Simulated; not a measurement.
## A ladder of methods for Si2H2OF2 (SMILES F[Si]1(F)O[SiH2]1)

Si2H2OF2 has 7 atoms, charge 0, and is taken as a singlet. As SMILES, `F[Si]1(F)O[SiH2]1`. Geometry: optimised at B3LYP/def2-SVP.

Each level gives the adiabatic electron affinity (to the doublet anion, shapes relaxed at B3LYP/def2-SVP, no zero-point term) (eV). The values are calculated.

The electron affinity is E(neutral) − E(anion): positive where the electron is bound.

```
             level                    kind  program  value (eV)  less CCSD(T)/def2-SVP  CPU time (all runs)
    SVWN5/def2-SVP                     LDA  unnamed        0.77                  +0.32                2.2 s
      PBE/def2-SVP                     GGA  unnamed        0.79                  +0.34                4.4 s
   r2SCAN/def2-SVP                meta-GGA  unnamed        0.84                  +0.39                7.7 s
  PBE0-D4/def2-SVP           global hybrid  unnamed        0.83                  +0.38                6.2 s
CAM-B3LYP/def2-SVP  range-separated hybrid  unnamed        0.81                  +0.36                  7 s
   B2PLYP/def2-SVP           double hybrid  unnamed        0.62                  +0.17                7.4 s
      MP2/def2-SVP     perturbation theory  unnamed        0.31                  -0.14                3.2 s
  CCSD(T)/def2-SVP   coupled cluster or CI  unnamed        0.45                   0.00                 29 s
```

CCSD(T)/def2-SVP is the highest level here, not the true value. The values span 0.31 to 0.84 eV. Times are those of the runs behind each value, whatever else they computed, on shared processors: orders of magnitude only.

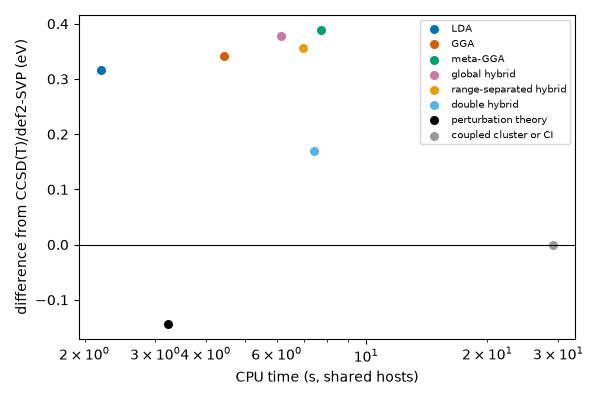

Difference from CCSD(T)/def2-SVP against processor time, one point a level.

Time and hardware: 16 timed runs behind this (inputs of 7 atoms) took 0.73 to 23 s of wall time each (median 2.9 s), on one thread of Intel Xeon Platinum 8488C (Sapphire Rapids). Launch command of the longest: `dft run in.yaml --threads 1 --pin off --max-ram 3480MiB --events-out events.jsonl --progress --plain --runs-dir runs`. The hosts were shared, so the times are rough. The program was a development build.
